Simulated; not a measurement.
**H₆OSi₂···C₂H₇N: density, localisation and related maps**

The calculation's input:

```
crystal:
  periodic: [false, false, false]
  atoms:
    - {symbol: Si, position_ang: [-0.944135, 0.947724, 0.236064]}
    - {symbol: N, position_ang: [1.193212, 0.024402, 0.262018]}
    - {symbol: C, position_ang: [1.498522, -0.620208, -1.004255]}
    - {symbol: C, position_ang: [2.167116, 1.037366, 0.622274]}
    - {symbol: H, position_ang: [-2.343432, 1.523754, 0.194089]}
    - {symbol: H, position_ang: [-0.463186, 1.431089, 1.559918]}
    - {symbol: H, position_ang: [-0.322128, 1.608367, -0.946959]}
    - {symbol: H, position_ang: [1.126148, -0.675778, 0.991573]}
    - {symbol: O, position_ang: [-1.319613, -0.674153, 0.124275]}
    - {symbol: Si, position_ang: [-2.797137, -1.374667, -0.005719]}
    - {symbol: H, position_ang: [2.510657, -1.042680, -1.028720]}
    - {symbol: H, position_ang: [0.771674, -1.409421, -1.190968]}
    - {symbol: H, position_ang: [1.416319, 0.119613, -1.804662]}
    - {symbol: H, position_ang: [2.118050, 1.849107, -0.108609]}
    - {symbol: H, position_ang: [1.924664, 1.450457, 1.601943]}
    - {symbol: H, position_ang: [3.193617, 0.651551, 0.639499]}
    - {symbol: H, position_ang: [-3.513861, -0.913652, -1.224247]}
    - {symbol: H, position_ang: [-3.641582, -1.092025, 1.184997]}
    - {symbol: H, position_ang: [-2.574906, -2.840947, -0.102513]}
basis:
  gaussian: {orbitals: def2-TZVPP}
hamiltonian: {xc: pbe0, dispersion: d4}
output: {orbitals: {seedname: orbitals}}
```

Launched as:

```sh
dft run in.yaml --threads 4 --pin off --events-out ev --progress --plain --max-ram 41984MiB --backend cuda --devices 0, --max-vram 37GiB
```

The product side of a reaction path; geometry: PBE0-D4/def2-TZVP.

Level of theory: RKS PBE0-D4/def2-TZVPP.

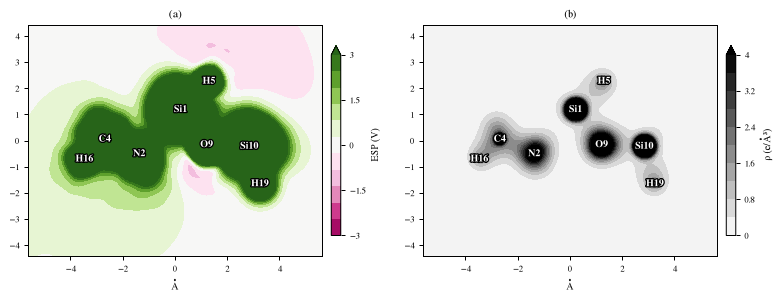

Figure 1. (a) molecular electrostatic potential; (b) total electron density on the plane of atoms O9, Si10 and H19.

**Describe what can be read from this map.**

The section cuts through Si, N, C, H and O sites. Si1···N2 (2.33 Å): the density falls to about 0.29 e/Å³ on the way. C–N (1.45 Å): ρ at the midpoint is about 2 e/Å³. Si–O (1.64 Å): ρ is about 1.2 e/Å³ halfway. C–H (1.10 Å): the density is about 2 e/Å³ at the midpoint. Si–H (1.49 Å): the density is about 0.81 e/Å³ at the midpoint. Outside the dense part of the complex the potential is most negative (−1.0 V) near O9.

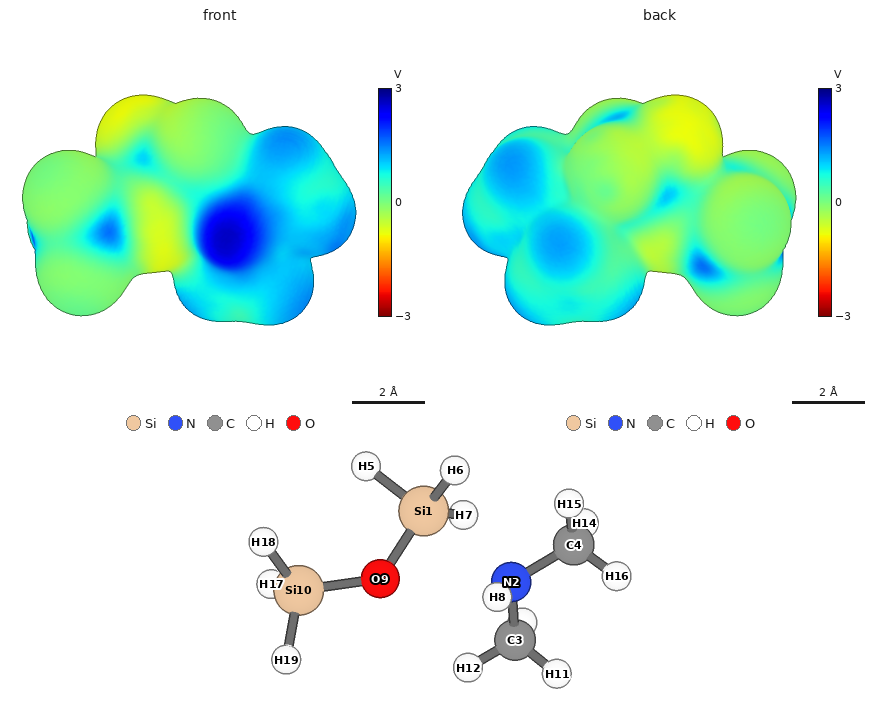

Figure 2. The electrostatic potential painted on the density surface at 0.004 e/bohr³, seen from the front and from behind; red is negative and blue positive. The bare structure is drawn below in the same view.

**Where is the surface potential most negative and most positive?**

The most negative region (about −0.8 V) lies over H5, the most positive (about +2.5 V) over H8.

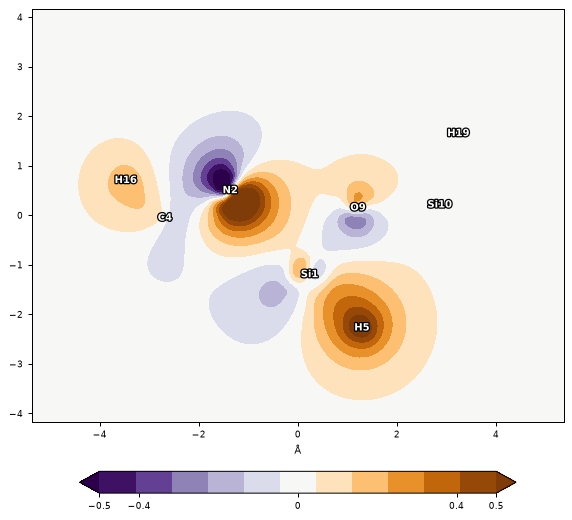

Figure 3. The HOMO on the plane of atoms Si1, O9 and Si10 (values in Å⁻³ᐟ²; the overall sign is arbitrary).

**Where does this orbital lie, and at what energy?**

It lies mainly on N2 (about 30 %), Si1 (about 20 %), H5 (about 20 %), H7 (about 5 %) and H6 (about 5 %). Its energy is −7.20 eV.

Time and hardware: the PBE0-D4/def2-TZVPP run behind this (19 atoms in its input) took 2.6 s of wall time on one NVIDIA H100 GPU, with 4 threads of AMD EPYC 7R13. The host and GPU were shared, and the program was a development build.
